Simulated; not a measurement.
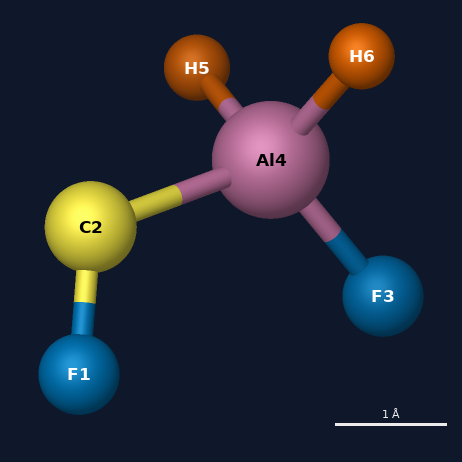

Orthographic view with a scale bar. The species has charge −1 and is a spin singlet. Computed geometry: PBE0-D4/def2-TZVPD optimisation. No frequency run is at hand to confirm it as a minimum.

Reconstruct the coordinates (Å) as seen: x to the right, y up, z towards the viewer, origin at the mean of the atomic positions.

```xyz
6
CH2AlF2
F   -1.37  -1.61   0.98
C   -1.27  -0.27   0.84
F    1.38  -0.90  -0.87
Al   0.37   0.34  -0.26
H   -0.30   1.17  -1.49
H    1.19   1.28   0.79
```

The PBE0-D4/def2-TZVPD run behind this (6 atoms in its input) took 45 s of wall time on 2 threads of Arm Neoverse N1. The host was shared, so the time is rough. The program was a development build.
